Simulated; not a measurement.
## Electronic structure of CH5BOSi in real space

Input file:

```
crystal:
  periodic: [false, false, false]
  atoms:
    - {symbol: C, position_ang: [-1.927466, -0.441566, 0.744450]}
    - {symbol: B, position_ang: [-2.278075, 0.084397, 2.221182]}
    - {symbol: O, position_ang: [-1.125213, 0.627930, 2.720004]}
    - {symbol: Si, position_ang: [-0.271146, 0.254882, 1.261026]}
    - {symbol: H, position_ang: [-3.304611, 0.060739, 2.861323]}
    - {symbol: H, position_ang: [-2.008936, -1.529870, 0.602079]}
    - {symbol: H, position_ang: [-2.467105, 0.059866, -0.073266]}
    - {symbol: H, position_ang: [0.861107, -0.678180, 1.524646]}
    - {symbol: H, position_ang: [0.235409, 1.492999, 0.603343]}
basis:
  gaussian:
    orbitals: def2-TZVPD
hamiltonian:
  xc: pbe0
output:
  forces: true
  orbitals: {seedname: orbitals}
```

Run with:

```sh
dft run input.yaml --threads 2 --pin off --max-ram 4350MiB --events-out events.jsonl --progress --plain --runs-dir runs
```

Geometry: PBE0-D3(BJ)/def2-SVP.

These are results of isolated molecule in a Gaussian basis; Kohn-Sham density functional theory, functional PBE0, not measurements.

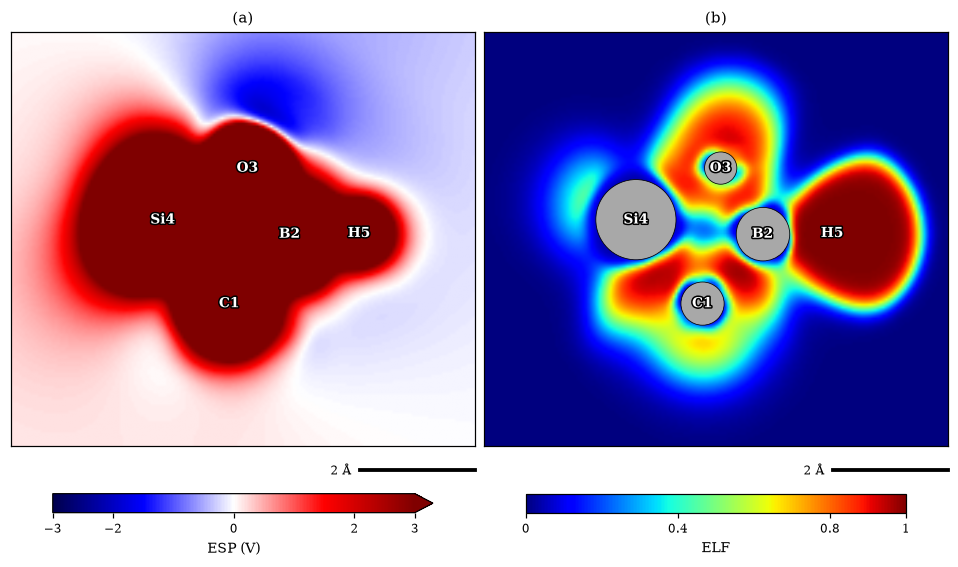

Figure 1. (a) molecular electrostatic potential; (b) electron localisation function on the plane of atoms C1, B2 and H5. Grey discs cover the atomic cores in the ELF map.

> Interpret the plot.

The section cuts through C, B, O, Si and H sites. B–O (1.37 Å): the ELF peaks at about 0.90 between the atoms (a short, strongly polar bond). C–B (1.61 Å): the ELF peaks at about 0.95 between the atoms, as expected for localised, covalent bonding. Si–O (1.73 Å): the ELF peaks at about 0.90 between the atoms: a shared but strongly polarised pair. C–Si (1.87 Å): the ELF peaks at about 0.95 between the atoms: a covalent bond. B–H (1.21 Å): the ELF climbs to about 1 towards the hydrogen, as it does in any bond to H; a covalent bond by its length. The ELF also peaks beside O3, away from the bonds: lone-pair regions. In this plane, outside the dense part of the molecule, the potential is most negative (−1.9 V) near O3.

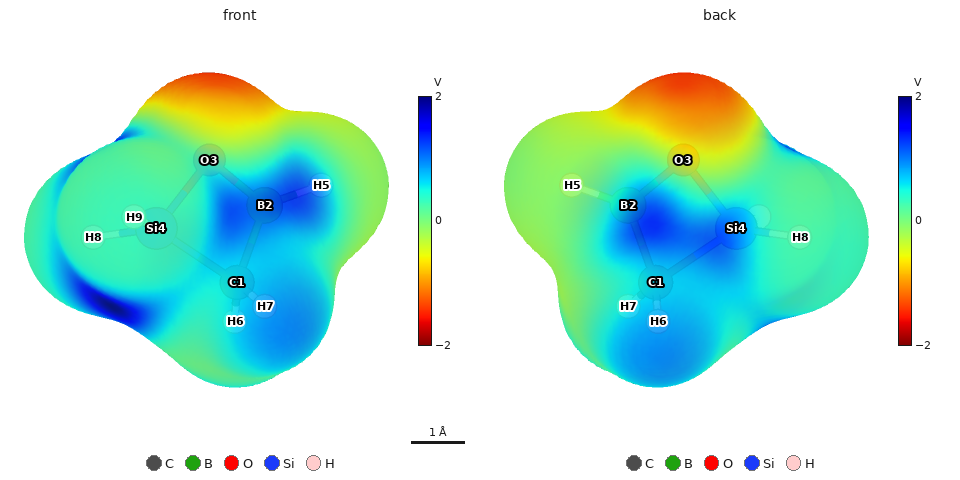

Figure 2. The electrostatic potential painted on the density surface at 0.002 e/bohr³, seen from the front and from behind; red is negative and blue positive.

> Which sites attract a positive test charge, and which a negative one?

A positive charge is drawn to the negative regions and a negative charge to the positive ones. The most negative region (about −1.4 V, or −32 kcal/mol for a unit charge) lies over O3, the most positive (about +1.8 V, or +42 kcal/mol for a unit charge) over Si4. O3 is a likely acceptor of a hydrogen bond.

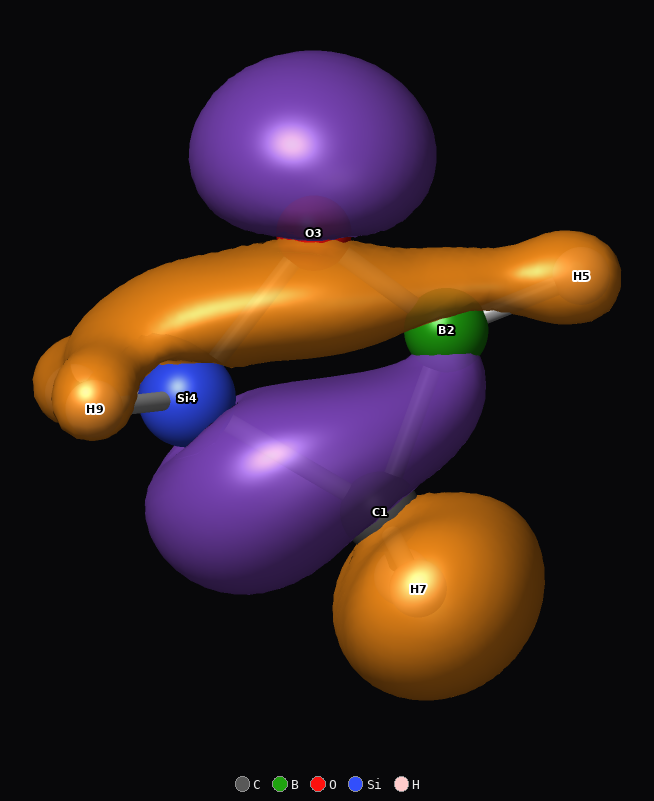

Figure 3. The HOMO−1 at ±0.08 Å⁻³ᐟ² (orange and purple are the two phases), seen across its widest extent.

> Describe this orbital and give its energy.

It lies mainly on O3 (about 40 %), C1 (about 25 %), Si4 (about 15 %) and B2 (about 5 %). Its energy is −9.09 eV.

Time and hardware: the run behind this (9 atoms in its input) took 2.6 s of wall time on 2 threads of Intel Xeon 6975P-C (Granite Rapids). The host was shared, so the time is rough. The program was a development build.
